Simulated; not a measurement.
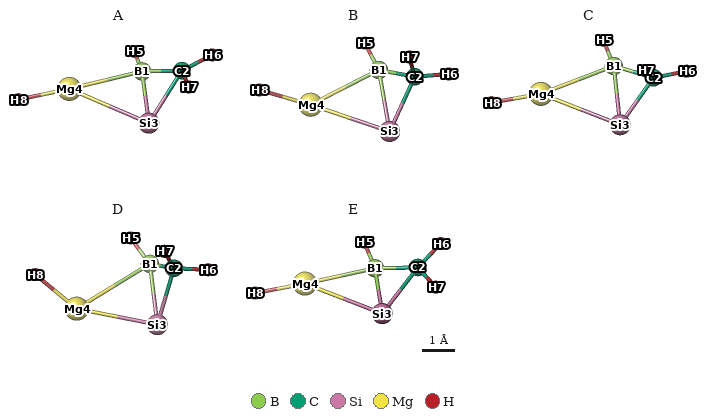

5 geometries from one relaxation of CH4BMgSi (charge +1), in shuffled order. A ball-and-stick model, seen from a free direction.



Method: RKS PBE-D4/def2-SVP. Set-up: force threshold 0.03 eV/Å; at most 250 steps.

Question: Order the frames from highest to lowest energy.

Answer: D, B, C, A, E. They are steps 0, 4, 10, 14, 21, at +141.1 kJ/mol, +57.5 kJ/mol, +35.3 kJ/mol, +14.3 kJ/mol relative to the last. The energy falls by 141.1 kJ/mol in 21 geometry steps. The largest force component goes from 1.8 to 0.025 eV/Å. The largest move after the best rigid fit is that of H7, 1.66 Å. Largest moves by element: H 1.66 Å, Si 1.09 Å, Mg 0.89 Å, B 0.68 Å, C 0.33 Å. Among the contacts that change: Si3–H7 2.695 → 1.911 Å, Si3–Mg4 2.686 → 3.216 Å, B1–Mg4 2.770 → 2.354 Å, B1–Si3 2.148 → 1.952 Å. Among the angles between lasting bonds that change: Si3–C2–H6 102.6° → 172.5°, B1–Mg4–H8 108.8° → 178.0°, C2–B1–Mg4 105.8° → 166.1°. Cost: 40 s on 2 threads of Intel Xeon Platinum 8259CL @ 2.50GHz, on a shared host.
